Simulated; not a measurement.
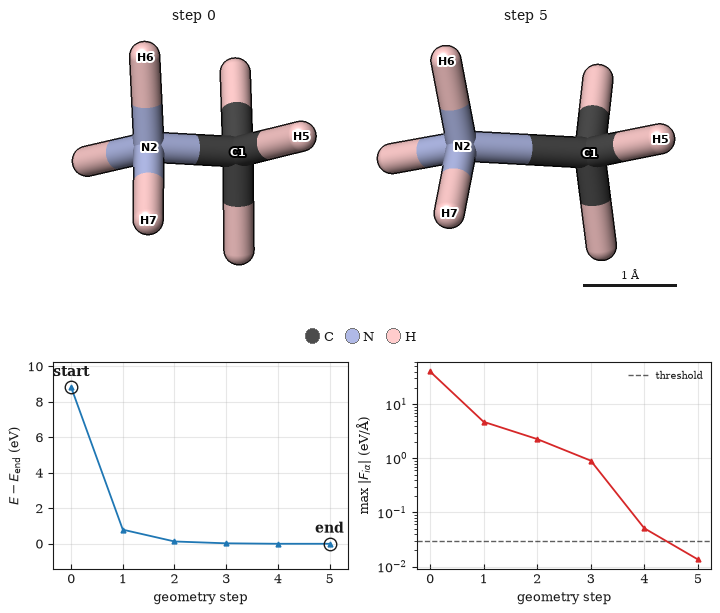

First and last geometry of a relaxation of CH$_{6}$N (charge +1), with the history of the run. Style: stick. Shown at a tilt.

Computed with RKS PBE-D4/def2-SVP. Settings: force threshold 0.03 eV/Å; at most 250 steps.

### Did the run converge, and what did it change?

It converged. The largest moves after the best rigid fit, 0.35 Å, are those of H atoms. Largest moves by element: H 0.35 Å, C 0.23 Å, N 0.22 Å. Near-neighbour distances that change, for instance: C–N 1.051 → 1.505 Å, C–H 1.140 → 1.104 Å, H–N 1.061 → 1.038 Å. Bond angles that change, for instance: C–N–H 104.3° → 112.1°, H–N–H 114.1° → 106.7°, N–C–H 102.3° → 108.7°. Over 5 geometry steps the energy falls by 8.832 eV. Largest force component: 40 eV/Å at the start, 0.014 eV/Å at the end. Cost: 4 s on 2 threads of Arm Neoverse V1, on a shared host.

```csv
step,"E − E(0), eV","largest force component, eV/Å"
0,0.0000,40.4244
1,-8.0366,4.7485
2,-8.7025,2.2776
3,-8.8063,0.9097
4,-8.8323,0.0511
5,-8.8324,0.0136
```
